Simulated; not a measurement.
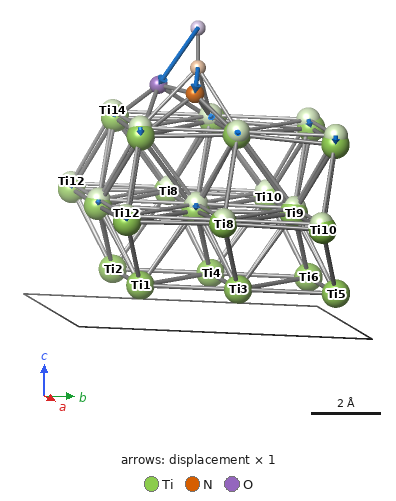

This is a constrained relaxation of a slab of composition Ti18NO. The starting structure is drawn faded, the final one solid; blue arrows show the displacements, at their true length.

A ball-and-stick model of the cell of the calculation, outlined in the plane, without the vacuum (origin shifted), seen slightly off an axis.

It is NO on Ti(0001), set down by a guess. The run was meant to prepare an end point of a later path (molecule hop) calculation, from a guessed geometry; whether the relaxed structure still is that end point isn't judged here. 6 atoms are held fixed.

Method: DFT PBE, scalar-relativistic, plane waves, PAW.

Input file:
```yaml
crystal:
  lattice:
    - [5.9, 0.0, 0.0]
    - [4.425, 7.664325, 0.0]
    - [0.0, 0.0, 16.6846]
  atoms:
    - { symbol: Ti, position: [0.0, 0.0, 0.0599355] }
    - { symbol: Ti, position: [0.5, 0.0, 0.0599355] }
    - { symbol: Ti, position: [0.0, 0.3333333, 0.0599355] }
    - { symbol: Ti, position: [0.5, 0.3333333, 0.0599355] }
    - { symbol: Ti, position: [0.0, 0.6666667, 0.0599355] }
    - { symbol: Ti, position: [0.5, 0.6666667, 0.0599355] }
    - { symbol: Ti, position: [-0.1666667, 0.2222222, 0.2003225] }
    - { symbol: Ti, position: [0.3333333, 0.2222222, 0.2003225] }
    - { symbol: Ti, position: [-0.1666667, 0.5555556, 0.2003225] }
    - { symbol: Ti, position: [0.3333333, 0.5555556, 0.2003225] }
    - { symbol: Ti, position: [-0.1666667, 0.8888889, 0.2003225] }
    - { symbol: Ti, position: [0.3333333, 0.8888889, 0.2003225] }
    - { symbol: Ti, position: [0.0, 0.0, 0.3407094] }
    - { symbol: Ti, position: [0.5, 0.0, 0.3407094] }
    - { symbol: Ti, position: [0.0, 0.3333333, 0.3407094] }
    - { symbol: Ti, position: [0.5, 0.3333333, 0.3407094] }
    - { symbol: Ti, position: [0.0, 0.6666667, 0.3407094] }
    - { symbol: Ti, position: [0.5, 0.6666667, 0.3407094] }
    - { symbol: "N", position: [0.838514, 0.2267014, 0.4425998] }
    - { symbol: O, position: [0.838514, 0.2267014, 0.5133237] }
basis:
  ecutwfc: 420.0
kpoints:
  mp_grid: { grid: [3, 2, 1] }
hamiltonian:
  xc: pbe
scf:
  occupations: { method: gaussian, width: 0.1 }
  lower_state_search: "off"
relax:
  f_tol: 0.03
  max_steps: 60
  adjacent_minimum: "off"
  constraints: [{ sites: [0, 1, 2, 3, 4, 5] }]
```

Command:
```bash
dft run input.yaml --threads 4 --pin off --max-ram 10240MiB --backend cpu --events-out ev --progress --plain --runs-dir out
```

Atoms of which element are displaced furthest, and by how much?

Answer. Oxygen: up to 2.46 Å, against 0.81 Å for nitrogen.

Describe the change and its energy.

Answer. O20 moves most: 2.46 Å at 40° to the normal (−c side). Largest moves by element: O 2.46 Å, N 0.81 Å, Ti 0.27 Å. The lattice vectors keep their values. Among the contacts that change: Ti14–O20 4.507 → 2.096 Å, Ti16–O20 3.360 → 2.109 Å, Ti13–O20 3.364 → 2.119 Å, Ti15–N19 2.364 → 1.953 Å. New near contacts form, among them: Ti13–O20 (3.36 → 2.12 Å), Ti14–O20 (4.51 → 2.10 Å), Ti16–O20 (3.36 → 2.11 Å). Bond angles that change, for instance: Ti16–N19–O20 134.5° → 71.1°, Ti13–N19–O20 134.4° → 71.8°, Ti13–N19–Ti16 74.8° → 99.7°. The energy falls by 3.199 eV per cell of the calculation in 17 geometry steps. The largest force component left free by the constraints goes from 4.5 to 0.025 eV/Å. Cost: 89 s on 4 threads of Intel(R) Xeon(R) 6975P-C (Granite Rapids), on a shared host, peak memory 2.2 GiB.

Limits of the set-up: the cell has an odd number of electrons but was run without spin polarisation; the periodic images lie only 5.9 Å apart, so the values are limited by the cell's size.
